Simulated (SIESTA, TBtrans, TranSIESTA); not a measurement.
# Mo chain with an N atom bridging one bond (relaxed at zero bias, lead layers held): electron transport

Wanted: T(E) and the current-voltage curve of Mo chain with an N atom bridging one bond (relaxed at zero bias, lead layers held). The current runs along the third cell vector; the first and last atoms are layers of the leads.

Main program and level: SIESTA 5.4.2, TranSIESTA 5.4.2 and TBtrans 5.4.2; LDA, numerical atomic orbitals (DZP), PseudoDojo norm-conserving files converted to PSML; Green functions with half-infinite leads, in the first sound run; inputs show where later runs differ.

## Step 1: Set-up

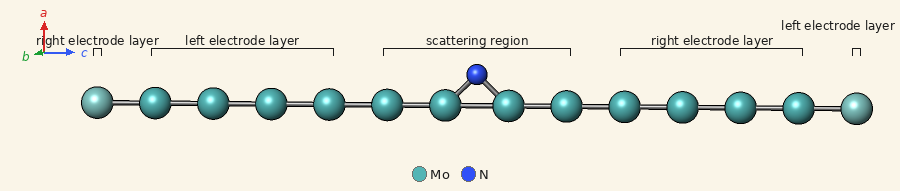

Start, viewed from the side, with the c axis across the page; molybdenum teal, nitrogen blue. Some periodic images of atoms are drawn too.

The cell holds 13 atoms: 12 Mo and 1 N. Its edges and angles: a = 9.000 Å, b = 9.000 Å, c = 27.200 Å, α = 90.0°, β = 90.0°, γ = 90.0°. Regions: left electrode layer, 4 atoms (4 Mo); scattering region, 5 atoms (4 Mo and 1 N); right electrode layer, 4 atoms (4 Mo). Vacuum lies along a and b. The structure's axis is c.

## Step 2: Relaxation with the leads held

The cell was put together by a script, and a conductance hangs on how the channel binds, so the channel relaxes first, in a cell of fixed length. The input lists the atoms that are held; the electrode layers are among them, since they must match the electrode run.

Contents of RELAX.fdf:

```
SystemLabel RELAX
NumberOfAtoms 13
NumberOfSpecies 2
%block ChemicalSpeciesLabel
  1 42 Mo
  2 7 N
%endblock ChemicalSpeciesLabel
LatticeConstant 1.0 Ang
%block LatticeVectors
  9.000000 0.000000 0.000000
  0.000000 9.000000 0.000000
  0.000000 0.000000 27.200000
%endblock LatticeVectors
AtomicCoordinatesFormat Ang
%block AtomicCoordinatesAndAtomicSpecies
  4.500000 4.500000 1.125000 1
  4.500000 4.500000 3.375000 1
  4.500000 4.500000 5.625000 1
  4.500000 4.500000 7.875000 1
  4.500000 4.500000 10.125000 1
  4.500000 4.500000 12.375000 1
  5.687067 4.500000 13.600000 2
  4.500000 4.500000 14.825000 1
  4.500000 4.500000 17.075000 1
  4.500000 4.500000 19.325000 1
  4.500000 4.500000 21.575000 1
  4.500000 4.500000 23.825000 1
  4.500000 4.500000 26.075000 1
%endblock AtomicCoordinatesAndAtomicSpecies
XC.Functional LDA
XC.Authors PW92
PAO.BasisSize DZP
PAO.EnergyShift 0.01 Ry
PAO.SplitNorm 0.15
Mesh.Cutoff 300 Ry
ElectronicTemperature 800 K
Spin non-polarized
MaxSCFIterations 100
SCF.MustConverge false
SCF.DM.Tolerance 0.0002
SCF.H.Tolerance 0.002 eV
SCF.Mixer.Method Pulay
SCF.Mixer.Weight 0.1
SCF.Mixer.History 10
WriteMullikenPop 1
%block kgrid.MonkhorstPack
  1 0 0 0.0
  0 1 0 0.0
  0 0 4 0.0
%endblock kgrid.MonkhorstPack
MD.TypeOfRun Broyden
MD.Steps 40
MD.MaxForceTol 0.05 eV/Ang
MD.MaxDispl 0.15 Ang
Geometry.Must.Converge false
WriteForces true
WriteMDXmol true
%block Geometry.Constraints
  atom [1 -- 4]
  atom [10 -- 13]
%endblock Geometry.Constraints
```

On the command line:

```
OMP_NUM_THREADS=1 mpirun -n 4 siesta RELAX.fdf > relax.out
```

The program printed:

```text
[set-up: chosen lines alone; mixer, timer, moment and ruler lines and repeats of a warning are left out throughout]
                           *  WELCOME TO SIESTA  *
reinit: Reading from file RELAX.fdf
reinit: System Label: RELAX
Semicore shell(s) with  8 electrons included in the valence for Mo
%block PAO.Basis                 # Define Basis set
# WARNING: This information might be incomplete!
Mo                    5                    # Species label, number of l-shells
 n=4   0   1                         # n, l, Nzeta
   2.931
   1.000
 n=5   0   2                         # n, l, Nzeta
   7.672      5.749
   1.000      1.000
 n=4   1   1                         # n, l, Nzeta
   3.353
   1.000
 n=5   1   1                         # n, l, Nzeta
   7.672
   1.000
 n=4   2   2                         # n, l, Nzeta
   5.681      3.893
   1.000      1.000
N                     2                    # Species label, number of l-shells
 n=2   0   2                         # n, l, Nzeta
   3.968      2.641
   1.000      1.000
 n=2   1   2 P   1                   # n, l, Nzeta, Polarization, NzetaPol
   4.762      3.163
   1.000      1.000
%endblock PAO.Basis
siesta: System type = chain
initatomlists: Number of atoms, orbitals, and projectors:     13   241   224
redata: Spin configuration                          = none
redata: Mesh Cutoff                                 =   300.0000 Ry
redata: Max. number of SCF Iter                     =      100
Total number of electrons:   173.000000
siesta: k-grid: Number of k-points = 3
  [ 1 -- 4 ]
  [ 10 -- 13 ]
                        Begin Broyden opt. move =      0
Attempting to read DM from file... Failed...
InitMesh: MESH = 96 x 96 x 288 = 2654208
InitMesh: Mesh cutoff (required, used) =   300.000   309.848 Ry
[...]
iscf     Eharris(eV)        E_KS(eV)     FreeEng(eV)     dDmax    Ef(eV) dHmax(eV)
   scf:    1   -23056.081276   -23149.669773   -23150.097589  0.917969 -2.278293 18.032269
   scf:    2   -23137.401205   -23153.906394   -23154.315495  0.246657 -2.791418 20.855981
   scf:    3   -23072.152198   -23147.081292   -23147.487205  0.347329 -2.936003 21.940718
   scf:    4   -23156.916791   -23174.345246   -23174.753692  0.340189 -3.774253  6.495124
   scf:    5   -23176.951066   -23178.254693   -23178.657513  0.123723 -3.909191  8.408043
   scf:    6   -23179.226728   -23179.704837   -23180.105579  0.107758 -3.985943  2.892576
   scf:    7   -23179.502471   -23180.126724   -23180.528144  0.084549 -4.109761  3.350015
   scf:    8   -23180.533350   -23180.424157   -23180.826362  0.037398 -4.119977  0.579759
   scf:    9   -23180.378682   -23180.440456   -23180.846215  0.021511 -4.118962  0.596928
   scf:   10   -23180.314389   -23180.436568   -23180.846899  0.025986 -4.097131  1.458774
   scf:   11   -23180.462471   -23180.455184   -23180.865512  0.007964 -4.084922  1.046950
   scf:   12   -23180.490083   -23180.488777   -23180.898950  0.014102 -4.087083  0.079331
[... 326 or more further cycles, with the geometry moves between them ...]
   scf:   12   -23181.661633   -23181.661643   -23182.027674  0.000076 -3.991481  0.001499
SCF Convergence by DM+H criterion
max |DM_out - DM_in|         :     0.0000763117
max |H_out - H_in|      (eV) :     0.0014994126
SCF cycle converged after 12 iterations
[...]
siesta: E_KS(eV) =           -23181.6616
[...]
Max    0.054197    constrained
[...]
Begin Broyden opt. move =     37
[...]
InitMesh: MESH = 96 x 96 x 288 = 2654208
InitMesh: Mesh cutoff (required, used) =   300.000   309.848 Ry
[...]
iscf     Eharris(eV)        E_KS(eV)     FreeEng(eV)     dDmax    Ef(eV) dHmax(eV)
   scf:    1   -23181.645778   -23181.662564   -23182.025300  0.012022 -3.992085  0.151965
   scf:    2   -23164.962451   -23176.119410   -23176.514116  0.144690 -3.988792  8.167681
   scf:    3   -23181.848466   -23181.664399   -23182.027127  0.143401 -3.992321  0.082555
   scf:    4   -23181.664296   -23181.664587   -23182.027565  0.002484 -3.992120  0.020851
   scf:    5   -23181.664430   -23181.664536   -23182.027603  0.000598 -3.992018  0.015561
   scf:    6   -23181.664788   -23181.664670   -23182.027633  0.000443 -3.991951  0.009266
   scf:    7   -23181.664673   -23181.664682   -23182.027640  0.000333 -3.991870  0.012087
   scf:    8   -23181.664712   -23181.664705   -23182.027653  0.000309 -3.991807  0.005874
   scf:    9   -23181.664761   -23181.664736   -23182.027661  0.000278 -3.991744  0.003822
   scf:   10   -23181.664717   -23181.664728   -23182.027665  0.000141 -3.991712  0.002615
   scf:   11   -23181.664696   -23181.664712   -23182.027666  0.000068 -3.991704  0.001205
SCF Convergence by DM+H criterion
max |DM_out - DM_in|         :     0.0000676487
max |H_out - H_in|      (eV) :     0.0012049028
SCF cycle converged after 11 iterations
[...]
siesta: E_KS(eV) =           -23181.6647
[...]
Max    0.041631    constrained
[...]
outcoor: Relaxed atomic coordinates (Ang):
[...]
siesta: Final energy (eV):
siesta:  Band Struct. =   -4827.290453
siesta:       Kinetic =    7571.422227
siesta:       Hartree =   18599.677762
siesta:         Edftu =       0.000000
siesta:       Eso     =       0.000000
siesta:    Ext. field =       0.000000
siesta:         Exch. =   -3062.684895
siesta:         Corr. =    -340.426765
siesta:     Bulk bias =       0.000000
siesta:   Exch.-corr. =   -3403.111660
siesta:  Ion-electron =  -46058.038226
siesta:       Ion-ion =     108.385184
siesta:       Ekinion =       0.000000
siesta: D3 dispersion =       0.000000
siesta:         Total =  -23181.664712
siesta:         Fermi =      -3.991704
siesta: Atomic forces (eV/Ang):
siesta:      1    0.029021   -0.000000   -0.234606
siesta:      2   -0.086273    0.000001    1.207332
siesta:      3    0.071086   -0.000001   -3.678967
siesta:      4    0.010106   -0.000000    1.613048
siesta:      5    0.005261    0.000002    0.041631
siesta:      6   -0.015979   -0.000002   -0.028797
siesta:      7   -0.027186    0.000000   -0.000847
siesta:      8   -0.013095    0.000001    0.022926
siesta:      9    0.005711   -0.000000   -0.037152
siesta:     10    0.007649   -0.000000   -1.601023
siesta:     11    0.072561   -0.000000    3.657777
siesta:     12   -0.087261    0.000000   -1.197009
siesta:     13    0.029952    0.000000    0.231667
siesta: ----------------------------------------
siesta:    Tot    0.001553    0.000001   -0.004018
[...]
WARNING: BASIS_ENTHALPY and BASIS_HARRIS_ENTHALPY files are deprecated. They will be removed in future releases.
[...]
Mulliken Atomic Populations:
Atom #   charge [q] valence [e]  Species
     1    -0.009131   14.009131  Mo
     2     0.017600   13.982400  Mo
     3    -0.001697   14.001697  Mo
     4    -0.050319   14.050319  Mo
     5     0.057313   13.942687  Mo
     6     0.154649   13.845351  Mo
     7    -0.336529    5.336529  N
     8     0.154392   13.845608  Mo
     9     0.056783   13.943217  Mo
    10    -0.049885   14.049885  Mo
    11    -0.001613   14.001613  Mo
    12     0.017400   13.982600  Mo
    13    -0.008964   14.008964  Mo
--------------------
 Total    -0.000000
[...]
Job completed
Job completed
```

Wall time 7.1 min (4 MPI ranks of Arm Neoverse V1, shared host); peak memory 1.1 GiB.

Relaxation path (22 of 30):

| step | energy less that of the first step (eV) |
| --- | --- |
| 1 | 0.0000 |
| 2 | -0.8020 |
| 5 | -0.4161 |
| 6 | 0.9371 |
| 8 | 5.8972 |
| 10 | 0.1092 |
| 11 | -0.7121 |
| 13 | -0.7178 |
| 15 | -1.1071 |
| 16 | -1.1173 |
| 18 | -1.0267 |
| 20 | -0.9529 |
| 22 | -1.1037 |
| 23 | -1.1272 |
| 25 | -1.0523 |
| 27 | -1.1502 |
| 28 | -1.1615 |
| 30 | -1.1635 |
| 32 | -1.1715 |
| 33 | -1.1688 |
| 36 | -1.1661 |
| 37 | -1.1713 |

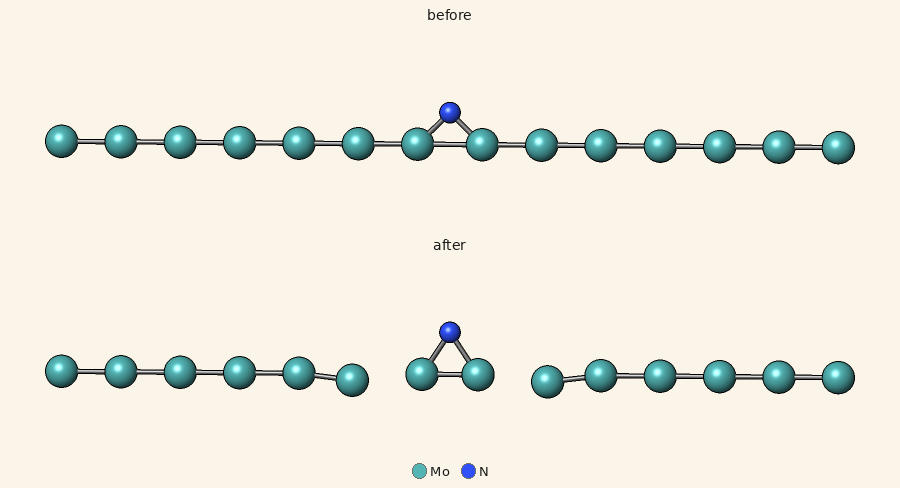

The structure before and after the relaxation, drawn at the same scale.

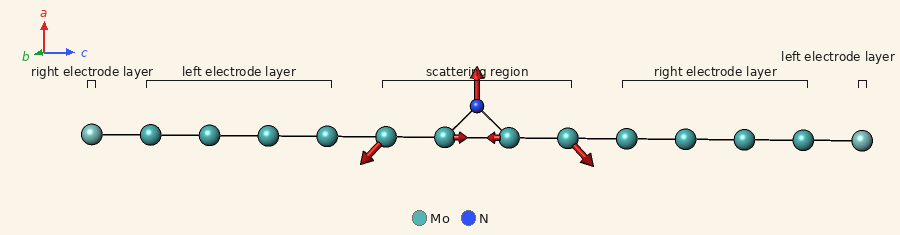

Displacements in the relaxation, exaggerated; the longest in the cell stands for 0.38 Å. Some periodic images of atoms are drawn too.

The atoms that moved most (Å):

| atom | dx | dy | dz | length |
| --- | --- | --- | --- | --- |
| N7 | 0.383 | 0.000 | 0.000 | 0.383 |
| Mo5 | -0.245 | 0.000 | -0.229 | 0.335 |
| Mo9 | -0.245 | 0.000 | 0.228 | 0.334 |
| Mo6 | -0.001 | 0.000 | 0.166 | 0.166 |
| Mo8 | -0.001 | 0.000 | -0.162 | 0.162 |

Final coordinates:

```xyz
13
Lattice="9.0000 0.0000 0.0000 0.0000 9.0000 0.0000 0.0000 0.0000 27.2000" Properties=species:S:1:pos:R:3
Mo    4.5000    4.5000    1.1250
Mo    4.5000    4.5000    3.3750
Mo    4.5000    4.5000    5.6250
Mo    4.5000    4.5000    7.8750
Mo    4.2550    4.5000    9.8962
Mo    4.4990    4.5000   12.5407
N     6.0697    4.5000   13.6002
Mo    4.4991    4.5000   14.6629
Mo    4.2554    4.5000   17.3031
Mo    4.5000    4.5000   19.3250
Mo    4.5000    4.5000   21.5750
Mo    4.5000    4.5000   23.8250
Mo    4.5000    4.5000   26.0750
```

This step gave:

- free energy: -23182.0277 eV
- Fermi energy: -3.992 eV
- orbitals: 241
- largest force component on a free atom: 0.04163 eV/Å
- geometry steps: 38

The path lists 30 of the run's 38 geometries, picked evenly, with step numbers rebuilt afterwards that can be off by one. From the first geometry to the last the energy changes by -1.17 eV.

## Step 3: Bulk run of the lead

This step: LDA, numerical atomic orbitals (DZP), PseudoDojo norm-conserving files converted to PSML; periodic bulk run (SIESTA 5.4.2).

System of this step: principal layer of the lead. The cell holds 4 atoms: 4 Mo. Cell: a = 9.000 Å, b = 9.000 Å, c = 9.000 Å, α = 90.0°, β = 90.0°, γ = 90.0°. Vacuum lies along a and b. The structure's axis is c.

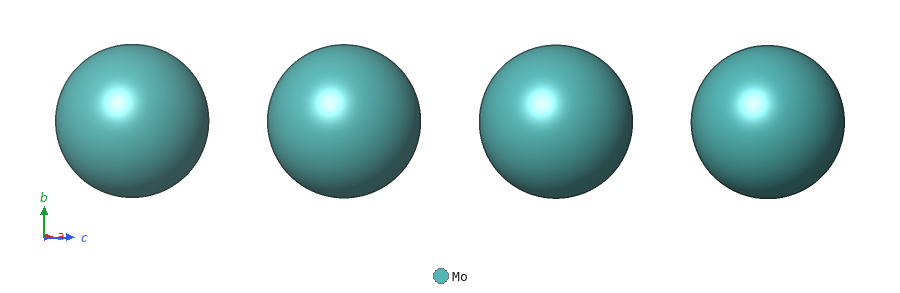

The cell of this step (molybdenum teal).

The half-infinite leads enter through self-energies, which come from the Hamiltonian of one bulk principal layer. This run also gives the lead's Fermi level, to which the junction is matched.

Contents of ELEC.fdf:

```
SystemLabel ELEC
NumberOfAtoms 4
NumberOfSpecies 2
%block ChemicalSpeciesLabel
  1 42 Mo
  2 7 N
%endblock ChemicalSpeciesLabel
LatticeConstant 1.0 Ang
%block LatticeVectors
  9.000000 0.000000 0.000000
  0.000000 9.000000 0.000000
  0.000000 0.000000 9.000000
%endblock LatticeVectors
AtomicCoordinatesFormat Ang
%block AtomicCoordinatesAndAtomicSpecies
  4.500000 4.500000 1.125000 1
  4.500000 4.500000 3.375000 1
  4.500000 4.500000 5.625000 1
  4.500000 4.500000 7.875000 1
%endblock AtomicCoordinatesAndAtomicSpecies
XC.Functional LDA
XC.Authors PW92
PAO.BasisSize DZP
PAO.EnergyShift 0.01 Ry
PAO.SplitNorm 0.15
Mesh.Cutoff 300 Ry
ElectronicTemperature 300 K
Spin non-polarized
MaxSCFIterations 200
SCF.MustConverge true
SCF.DM.Tolerance 0.0001
SCF.H.Tolerance 0.001 eV
SCF.Mixer.Method Pulay
SCF.Mixer.Weight 0.1
SCF.Mixer.History 10
WriteMullikenPop 1
%block kgrid.MonkhorstPack
  1 0 0 0.0
  0 1 0 0.0
  0 0 34 0.0
%endblock kgrid.MonkhorstPack
Diag.ParallelOverK true
TS.HS.Save true
TS.DE.Save true
```

On the command line:

```
OMP_NUM_THREADS=1 mpirun -n 4 siesta ELEC.fdf > main.lead.out
```

The program printed:

```text
[set-up: chosen lines alone; mixer, timer, moment and ruler lines and repeats of a warning are left out throughout]
                           *  WELCOME TO SIESTA  *
reinit: Reading from file ELEC.fdf
reinit: System Label: ELEC
Semicore shell(s) with  8 electrons included in the valence for Mo
%block PAO.Basis                 # Define Basis set
# WARNING: This information might be incomplete!
Mo                    5                    # Species label, number of l-shells
 n=4   0   1                         # n, l, Nzeta
   2.931
   1.000
 n=5   0   2                         # n, l, Nzeta
   7.672      5.749
   1.000      1.000
 n=4   1   1                         # n, l, Nzeta
   3.353
   1.000
 n=5   1   1                         # n, l, Nzeta
   7.672
   1.000
 n=4   2   2                         # n, l, Nzeta
   5.681      3.893
   1.000      1.000
N                     2                    # Species label, number of l-shells
 n=2   0   2                         # n, l, Nzeta
   3.968      2.641
   1.000      1.000
 n=2   1   2 P   1                   # n, l, Nzeta, Polarization, NzetaPol
   4.762      3.163
   1.000      1.000
%endblock PAO.Basis
siesta: System type = chain
initatomlists: Number of atoms, orbitals, and projectors:      4    76    72
redata: Spin configuration                          = none
redata: Mesh Cutoff                                 =   300.0000 Ry
redata: Max. number of SCF Iter                     =      200
Total number of electrons:    56.000000
siesta: k-grid: Number of k-points = 18
Attempting to read DM from file... Failed...
InitMesh: MESH = 96 x 96 x 96 = 884736
InitMesh: Mesh cutoff (required, used) =   300.000   314.456 Ry
[...]
iscf     Eharris(eV)        E_KS(eV)     FreeEng(eV)     dDmax    Ef(eV) dHmax(eV)
   scf:    1    -7607.559536    -7627.045358    -7627.066097  0.835880 -2.257506  9.335728
   scf:    2    -7632.264246    -7629.788491    -7629.806200  0.165166 -2.745061  6.812620
   scf:    3    -7634.460000    -7632.926835    -7632.945227  0.363935 -4.052115  0.526046
   scf:    4    -7632.885376    -7632.948634    -7632.968886  0.062180 -4.288382  0.888115
   scf:    5    -7632.995490    -7632.973342    -7632.993597  0.014133 -4.222783  0.626227
   scf:    6    -7633.012133    -7632.996625    -7633.016589  0.029763 -4.076198  0.172489
   scf:    7    -7632.999380    -7632.998710    -7633.018576  0.012227 -4.024862  0.015088
   scf:    8    -7632.998718    -7632.998714    -7633.018576  0.000132 -4.024383  0.016267
   scf:    9    -7632.998708    -7632.998715    -7633.018593  0.000759 -4.028865  0.000992
   scf:   10    -7632.998711    -7632.998713    -7633.018593  0.000095 -4.029449  0.001071
   scf:   11    -7632.998715    -7632.998714    -7633.018593  0.000051 -4.029187  0.000321
SCF Convergence by DM+H criterion
max |DM_out - DM_in|         :     0.0000513218
max |H_out - H_in|      (eV) :     0.0003207459
SCF cycle converged after 11 iterations
[...]
siesta: E_KS(eV) =            -7632.9987
[...]
Max    0.000000    constrained
[...]
siesta: Final energy (eV):
siesta:  Band Struct. =   -1582.454796
siesta:       Kinetic =    2459.221434
siesta:       Hartree =    6010.073278
siesta:         Edftu =       0.000000
siesta:       Eso     =       0.000000
siesta:    Ext. field =       0.000000
siesta:         Exch. =    -995.808901
siesta:         Corr. =    -110.424420
siesta:     Bulk bias =       0.000000
siesta:   Exch.-corr. =   -1106.233321
siesta:  Ion-electron =  -14913.378624
siesta:       Ion-ion =     -82.681481
siesta:       Ekinion =       0.000000
siesta: D3 dispersion =       0.000000
siesta:         Total =   -7632.998714
siesta:         Fermi =      -4.029187
[...]
WARNING: BASIS_ENTHALPY and BASIS_HARRIS_ENTHALPY files are deprecated. They will be removed in future releases.
[...]
Mulliken Atomic Populations:
Atom #   charge [q] valence [e]  Species
     1     0.000000   14.000000  Mo
     2    -0.000000   14.000000  Mo
     3     0.000000   14.000000  Mo
     4    -0.000000   14.000000  Mo
--------------------
 Total    -0.000000
[...]
Job completed
Job completed
```

Elapsed: 3.4 s, on 4 MPI ranks; peak memory 0.78 GiB.

Numbers from this step:

* free energy: -7633.0186 eV
* Fermi energy: -4.029 eV
* orbitals: 76
* largest coupling past the next principal layer: 0 eV

SIESTA lists orbital radii in bohr. The longest on the lead's atoms, 7.67 bohr, is 4.06 Å, so two such orbitals overlap up to 8.12 Å; the nearest atoms of layers two apart are 11.25 Å apart. The projectors of the pseudopotentials let the Hamiltonian reach a little farther than the overlap.

The open system couples each principal layer to its neighbours alone. The stored Hamiltonian has no element past the next layer.

(Continued in part 2 of 6.)

[Logs are printed without paths, hosts, clocks, repeated set-up lines and the standing remarks that a program may print on its own settings, such as how far it seeks lower states.]

[Hosts, paths, dates, database ids (printed as entryN), source tags and the programs' standing remarks are cut or masked in the printed files.]

[The hand estimate by Mott's formula is printed only where it lies within 25 % of the full integral.]
